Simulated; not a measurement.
# CH5BO: the cost of one run

Program: an electronic-structure code, Gaussian basis. Level of theory: PBE0-D4/def2-TZVP structures, single points in def2-TZVPP, no counterpoise correction. These are calculated values, not measurements.

Levels: SPW92, PBE-D4, BLYP-D4, r2SCAN-D4, B97M-V, PBE0-D4, B3LYP-D4, r2SCAN0-D4, BHLYP-D4, CAM-B3LYP-D4, wB97X-V, wB97M-V, B2PLYP, PBE-QIDH, RPA on PBE, Hartree-Fock, MP2, CCSD, CCSD(T).

Correlated methods freeze the cores. B3LYP uses VWN-RPA correlation. B2PLYP carries no dispersion term here.

94 further runs of the same task are left out: 94 set aside as unsound or not needed.

### Step 1. Starting geometry

The complex: 11 atoms, charge 0, spin multiplicity 1.

Atoms are counted from 1 here; the program's logs count them from 0.

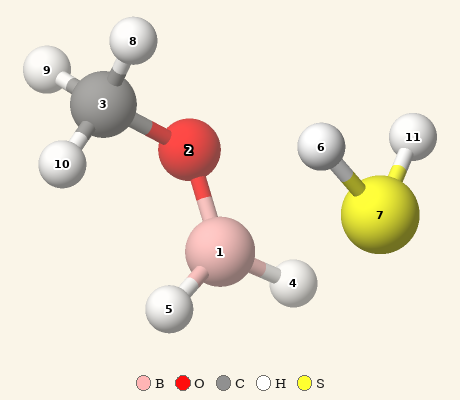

The starting geometry (boron pink, oxygen red, carbon grey, hydrogen white, sulfur yellow); atoms are numbered from 1 in the order of the file.

As a file:

```xyz
11

B    -1.2170   -0.2590   -0.4079
O    -0.5716   -0.5484    0.7390
C     0.6253   -1.2926    0.7446
H    -2.2324    0.3677   -0.3121
H    -0.8363   -0.7191   -1.4516
H     1.3918    1.9660   -0.7867
S     0.1338    2.3526   -1.0485
H     1.4443   -0.6568    1.0924
H     0.5203   -2.1302    1.4374
H     0.8632   -1.6732   -0.2532
H    -0.1212    2.5930    0.2466
```

Its parts: CH₅BO holds atoms 1, 2, 3, 4, 5, 8, 9, 10; H₂S holds atoms 6, 7, 11. Each part counts its atoms afresh in its own runs.

### Step 2. Relaxing CH₅BO alone

The input, relax-a/in.yaml:

```yaml
crystal:
  periodic: [false, false, false]
  atoms:
    - {symbol: B, position_ang: [-1.217039, -0.258984, -0.407904]}
    - {symbol: O, position_ang: [-0.571648, -0.548397, 0.738966]}
    - {symbol: C, position_ang: [0.625320, -1.292605, 0.744644]}
    - {symbol: H, position_ang: [-2.232397, 0.367702, -0.312101]}
    - {symbol: H, position_ang: [-0.836319, -0.719057, -1.451629]}
    - {symbol: H, position_ang: [1.444292, -0.656843, 1.092382]}
    - {symbol: H, position_ang: [0.520254, -2.130214, 1.437367]}
    - {symbol: H, position_ang: [0.863189, -1.673242, -0.253205]}
basis:
  gaussian: {orbitals: def2-TZVP}
hamiltonian: {xc: pbe0, dispersion: d4}
relax: {f_tol: 0.005, max_steps: 200}
```

Command:

```console
dft run in.yaml --threads 4 --pin off --events-out ev --progress --plain --max-ram 9574MiB
```

**Question.** How long does this run take on 4 threads of Arm Neoverse V1, shared host?

About 8.5 s.
